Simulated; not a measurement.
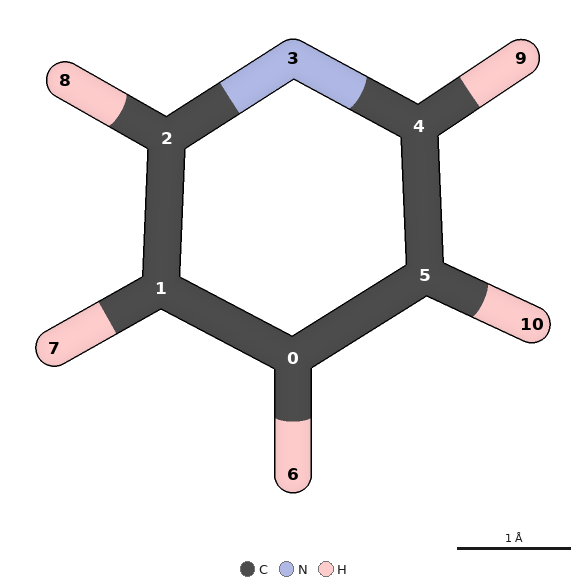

The structure as it stands in the input. Atoms are numbered from 0, in the order of the input.

The calculation was set up as follows.

```yaml
crystal:
  periodic: [false, false, false]
  atoms:
    - {symbol: C, position_ang: [-0.662151, -0.770735, -0.612491]}
    - {symbol: C, position_ang: [-0.415620, -0.970081, 0.735757]}
    - {symbol: C, position_ang: [0.371468, -0.045531, 1.406837]}
    - {symbol: N, position_ang: [0.904800, 1.024802, 0.828452]}
    - {symbol: C, position_ang: [0.660635, 1.204214, -0.464909]}
    - {symbol: C, position_ang: [-0.112183, 0.341291, -1.228299]}
    - {symbol: H, position_ang: [-1.272178, -1.469780, -1.173482]}
    - {symbol: H, position_ang: [-0.823352, -1.824612, 1.262319]}
    - {symbol: H, position_ang: [0.583604, -0.173301, 2.465025]}
    - {symbol: H, position_ang: [1.106277, 2.085679, -0.918235]}
    - {symbol: H, position_ang: [-0.275999, 0.540854, -2.280476]}
basis:
  gaussian: {orbitals: "6-31G*"}
hamiltonian: {xc: {name: revPBE}, dispersion: d3bj}
md: {timestep: 0.5 fs, n_steps: 30, ensemble: nvt_nose_hoover, temperature: 1000, initial_velocities: maxwell_boltzmann, seed: 55}
```

It was started with:

```sh
dft run in.yaml --threads 4 --pin off --events-out ev --progress --plain --max-ram 10444MiB
```

Result (its end):

```
mean field -6753.60859632 eV, -248.1905381544 hartree, gradient 2.1e-5 eV, S^2 0.000000; 1 other end points of the search recorded, 0 dependent functions left out
the calculation of the forces begins
reference -6753.60862544 eV, -248.1905392247 hartree; 21, 21 occupied and 79, 79 virtual orbitals, 1211 factors
md step    30: t =    15.00 fs  T =   413.8 K  F+E_penalty+E_count = -6754.29432168 eV  E_kin = 0.481422 eV  conserved = -6753.81797310 eV  (54 SCF iters, 3 dispersion substeps)
Total energy: -6754.29435081 eV, -248.2157391670 hartree
Atom 0 at    -0.730848    -0.781897    -0.647068 Å, force     1.837097     1.767493     0.124523 eV/Å
Atom 1 at    -0.373354    -0.977031     0.742710 Å, force    -1.117677    -0.275617    -0.045404 eV/Å
Atom 2 at     0.378476    -0.042946     1.521641 Å, force     0.254525    -0.502091    -2.526757 eV/Å
Atom 3 at     0.935734     1.065388     0.837276 Å, force    -0.979454    -1.543835     2.664988 eV/Å
Atom 4 at     0.633238     1.189681    -0.443415 Å, force     0.832574     1.826615    -2.744436 eV/Å
Atom 5 at    -0.083176     0.330512    -1.340791 Å, force    -1.395675    -1.052674     0.856438 eV/Å
Atom 6 at    -1.461822    -1.423341    -1.145528 Å, force     0.196441    -0.251672    -0.009561 eV/Å
Atom 7 at    -0.825756    -1.885145     1.224737 Å, force     0.348567     0.715938    -0.108970 eV/Å
Atom 8 at     0.580908    -0.340379     2.594265 Å, force     0.155211     1.021272    -0.992947 eV/Å
Atom 9 at     1.045771     2.167811    -0.918833 Å, force    -0.407508    -1.389705     0.644740 eV/Å
Atom 10 at    -0.238347     0.562543    -2.476614 Å, force     0.275897    -0.315724     2.137386 eV/Å
Dipole moment:    -0.280150    -0.316215    -0.201986 e Å
```

Self-consistency was reached.

Timing: the run behind this (11 atoms in its input) needed 50 s (wall time) on 4 threads of Arm Neoverse N1. The host was shared, and the program was a development build.
